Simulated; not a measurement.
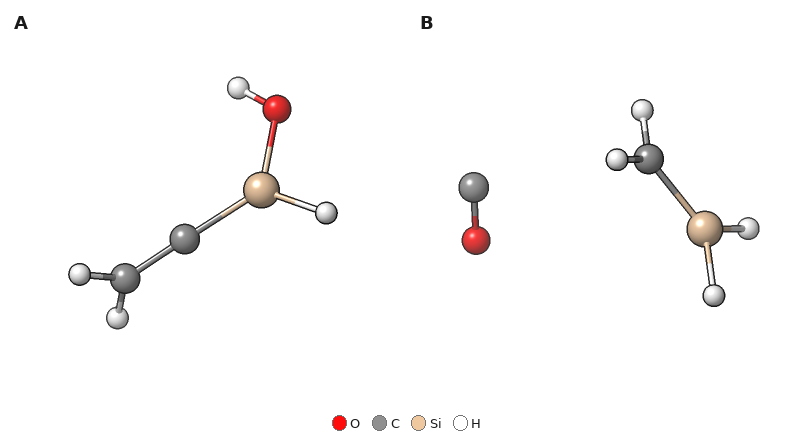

2 stationary structures of one formula. Geometries: PBE0-D4/def2-TZVP. Electronic energies: PBE-D4/def2-TZVPP, without zero-point energy. No frequency run is at hand to confirm each as a minimum. Each is one conformer, not always the lowest.

**Rank them by energy, lowest first.**

A is lowest (Cs); B lies 22.8 kcal/mol above it (Cs).

Of two timed runs behind this (PBE-D4/def2-TZVPP; inputs of 8 atoms), the shorter took 1.6 s of wall time and the longer 1.7 s, on 2 threads of Arm Neoverse V2. The hosts were shared, so the times are rough. The program was a development build.
